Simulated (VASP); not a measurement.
# Density of states by layer: Tc(101̄0)

A slab of 12 layers with Tc(101̄0) faces, relaxed. Calculated in VASP with the PBE functional (a plane-wave cutoff of 320 eV and 11 × 7 × 1 k-points). The curves give the density of states an atom of a layer. Energies come in steps of 0.2 eV.

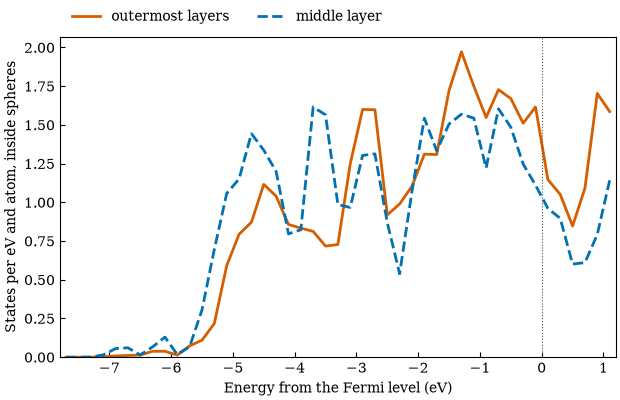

On average between 0 and 1 eV the outermost layers have 1.2 states per eV and atom, the middle layer 0.77. Between −6 and −4 eV the outermost layers have 0.57 states per eV and atom on average, the middle layer 0.81.

Cost of the run (VASP, SCF, PBE, Tc, 12 atoms, k-mesh 11×7×1, cutoff 320 eV): 2.8 min of wall time on 4 MPI ranks of AMD EPYC 7R43 (Zen 3), shared host.
